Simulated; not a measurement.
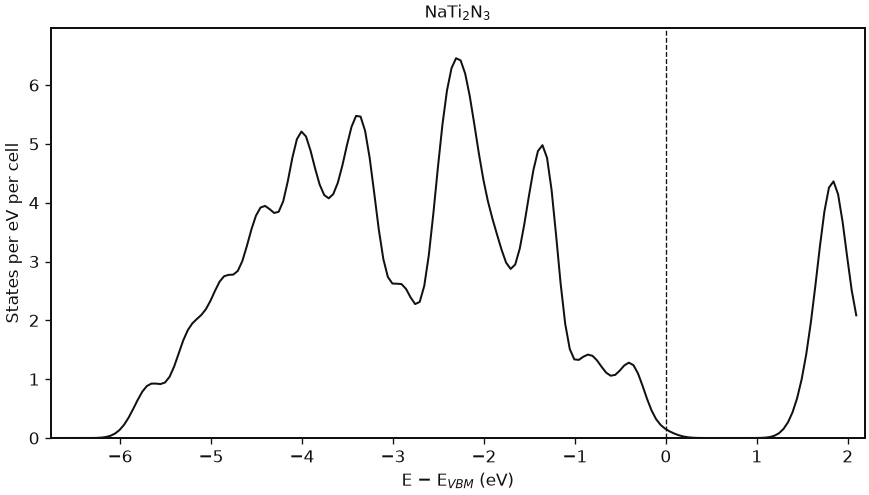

Density of states. Energies are counted from the top of the valence band. The curve is built from the levels of the k mesh with Gaussians 0.3 eV wide, which also blur the band edges.

The material is NaTi₂N₃, space group P-3m1 (No. 164), 6 atoms in the cell, CaSm2S3-164 type type; a = 3.02 Å, b = 3.02 Å, c = 7.99 Å, α = 90.00°, β = 90.00°, γ = 120.00°.

Computed with an electronic-structure code: DFT, r2SCAN+rVV10, plane waves, PAW, no spin polarisation, 12×12×4 k mesh, 500 eV cutoff, Fermi-Dirac smearing of 0.03 eV.

Metal or insulator, going by the density of states?

Answer. There is a gap; over the k points computed it is 1.38 eV (indirect; the smallest direct gap is 1.70 eV).

How wide is the upper valence band?

Answer. The upper group of valence states starts about 5.9 eV under the valence-band top, with a gap beneath it; it holds about 18 electrons a cell.

Time and hardware: the r2SCAN+rVV10 single point behind this (6 atoms in its input) needed 14 s of wall time on 2 threads of AMD EPYC 7R43 (Zen 3), with a peak memory of 0.7 GiB. The host was shared with other jobs. The program was a development build.
